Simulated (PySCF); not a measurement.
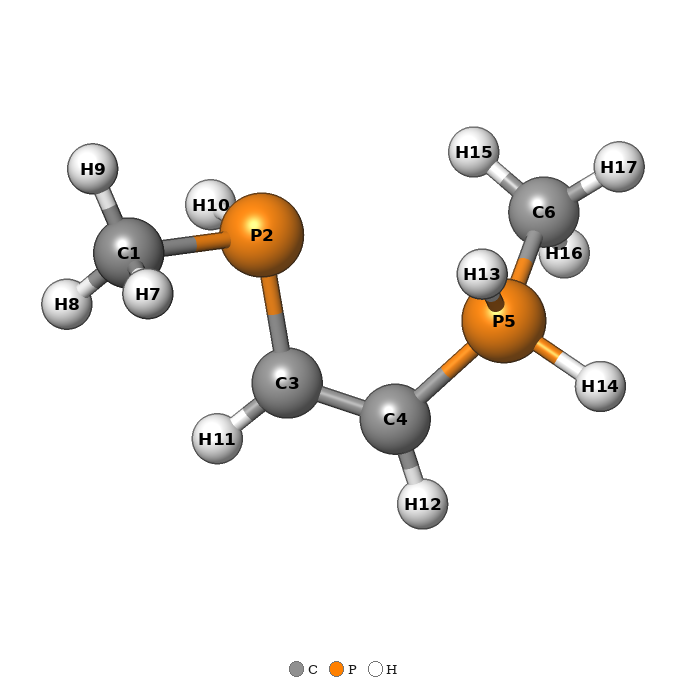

The species has charge +1 and is a spin singlet. Computed geometry: GFN2-xTB optimisation. No frequency run is at hand to confirm it as a minimum. Method: B3LYP/pcJ-1 indirect spin-spin coupling, non-relativistic, gas phase (PySCF 2.14.0). Isotopes: 13C, 1H, 31P.

Give the spin–spin coupling constants of these pairs, with the number of bonds between them: C4/P5, P5/C6, P5/H13, P2/H7, P2/H9, P5/H17, P5/H11.

```json
{"pair": "C4, P5", "bonds apart": "1", "J (Hz)": "92.9"}
{"pair": "P5, C6", "bonds apart": "1", "J (Hz)": "57.4"}
{"pair": "P5, H13", "bonds apart": "1", "J (Hz)": "564.0"}
{"pair": "P2, H7", "bonds apart": "2", "J (Hz)": "12.3"}
{"pair": "P2, H9", "bonds apart": "2", "J (Hz)": "11.1"}
{"pair": "P5, H17", "bonds apart": "2", "J (Hz)": "−4.3"}
{"pair": "P5, H11", "bonds apart": "3", "J (Hz)": "52.4"}
```

The geometry is semi-empirical. Around P such bond lengths and angles can be off by a tenth of an ångström or more and by several degrees, and values that hang on the shape move with them.

The B3LYP/pcJ-1 indirect spin-spin coupling run behind this (17 atoms in its input) took 84 s on one thread of Arm Neoverse V1, with a peak memory of 1.2 GiB. The host was shared with other jobs, which can slow a run.
